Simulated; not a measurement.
```sh
dft run in.yaml --threads 2 --pin off --events-out ev --progress --plain --max-ram 4352MiB
```

```yaml
crystal:
  periodic: [false, false, false]
  atoms:
    - {symbol: C, position_ang: [-0.993386, 0.598967, -1.053513]}
    - {symbol: C, position_ang: [-0.719028, -0.211310, -0.077260]}
    - {symbol: Si, position_ang: [1.458719, -1.129411, 1.820854]}
    - {symbol: F, position_ang: [0.665636, -0.154335, 0.430995]}
    - {symbol: H, position_ang: [-0.269837, 1.280885, -1.482846]}
    - {symbol: H, position_ang: [-2.003175, 0.580503, -1.449187]}
    - {symbol: H, position_ang: [-1.260224, -0.952552, 0.489783]}
    - {symbol: H, position_ang: [2.712825, -0.352050, 1.493330]}
basis:
  gaussian: {orbitals: def2-TZVPP}
total_charge: 1
hamiltonian: {xc: {name: wB97M-V}}
```

What structure does this define?

Formula C2H4FSi(+). This geometry has Cs symmetry. All atoms lie on one plane. Coordination: 2 C trigonal planar; 1 Si bent; 1 F bent.

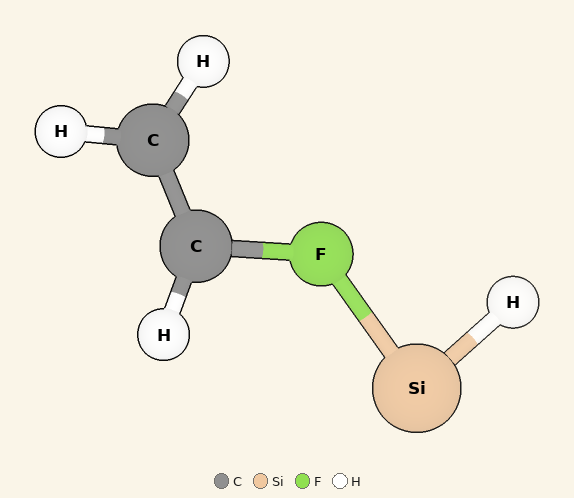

Run time: a run of the wB97M-V/def2-TZVPP calculation behind this (8 atoms in its input) took 8.5 s of wall time on 2 threads of Arm Neoverse V1. The host was shared, and the program was a development build.
